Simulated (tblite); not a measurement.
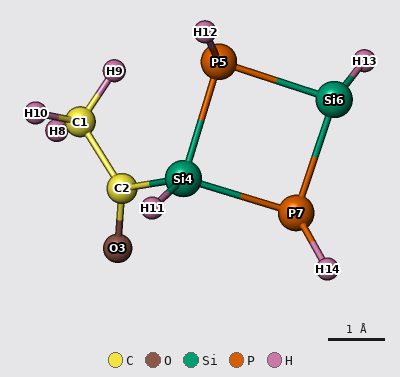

Starting structure of C2H7OP2Si2 (multiplicity 2). Style: ball-and-stick. Shown at a tilt.

All numbers below come from GFN2-xTB geometry optimisation, gas phase in tblite 0.8.0.

```xyz
14

C    -2.0564    0.8744    0.4971
C    -1.5485   -0.2921   -0.2685
O    -2.1567   -0.8302   -1.1711
Si    0.1081   -0.9575    0.2094
P     1.2869    0.6834    1.1028
Si    2.7201    0.4758   -0.5731
P     1.4356   -1.0095   -1.5306
H    -2.9203    1.3300   -0.0323
H    -1.2663    1.6244    0.7001
H    -2.3485    0.4864    1.5108
H     0.0595   -2.1784    1.0469
H     1.8229    0.3012    2.3963
H     2.8375    1.7789   -1.2546
H     2.0253   -2.2873   -1.8151
```

Question: What does the optimiser find from here?

Answer: The energy falls by 85.6 kJ/mol in 185 geometry steps. H9 moves most after the best rigid fit: 1.87 Å. By element the largest moves are H 1.87 Å, O 1.75 Å, P 0.73 Å, C 0.67 Å, Si 0.50 Å. Near-neighbour distances that change, for instance: Si6–P7 2.185 → 2.281 Å, Si4–P7 2.189 → 2.272 Å, C2–Si4 1.848 → 1.921 Å, P5–H12 1.451 → 1.383 Å. Bond angles that change, for instance: Si4–P7–H14 115.3° → 94.6°, Si6–P7–H14 116.8° → 96.7°, Si6–P5–H12 114.2° → 96.7°. Among other motions, torsion angles change about C2–Si4 by about 75°.

Final geometry:

```xyz
14

C    -1.8119    1.0096   -0.1150
C    -1.6551   -0.4353    0.2570
O    -2.5763   -1.1742    0.4951
Si    0.1528   -1.0810    0.3344
P     1.3430    0.2796    1.7107
Si    2.4294    0.7139   -0.2473
P     1.1751   -0.5908   -1.6350
H    -2.8574    1.3092   -0.1198
H    -1.3778    1.1618   -1.1036
H    -1.2516    1.6195    0.5940
H     0.1896   -2.4956    0.6984
H     2.1911   -0.7219    2.1469
H     2.0442    2.1022   -0.5887
H     2.0039   -1.6976   -1.6090
```

After the run, drawn alike:

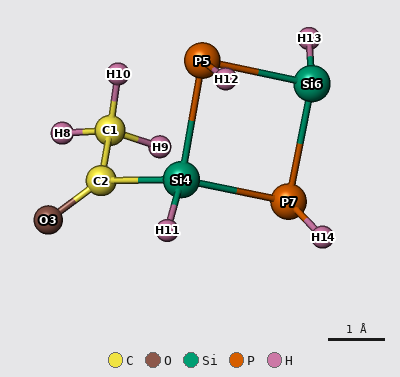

Timing: the GFN2-xTB geometry optimisation behind this (14 atoms in its input) took 1.4 s of wall time on one thread of Arm Neoverse V2, with a peak memory of 0.18 GiB. The host was shared, so the time is rough.
